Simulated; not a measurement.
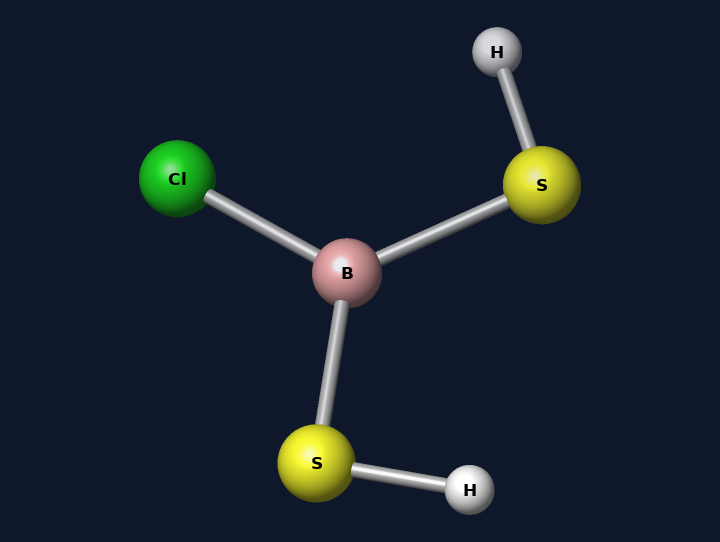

The picture comes from a calculation with the program.

The picture shows a molecular structure as a ball-and-stick model.

Charge +1, doublet. Geometry: the geometry of the neutral molecule.

Describe the molecule.

It has 6 atoms: 1 boron, 1 chlorine, 2 hydrogen and 2 sulfur (BClH₂S₂⁺). It is an open-shell species. All atoms lie on one plane. Coordination: 2 S bent; 1 B trigonal planar.

Timing: the PBE-D4/def2-TZVPP run behind this (6 atoms in its input) took 7 s on 4 threads of Arm Neoverse V1. The host was shared, so the time is rough. The program was a development build.
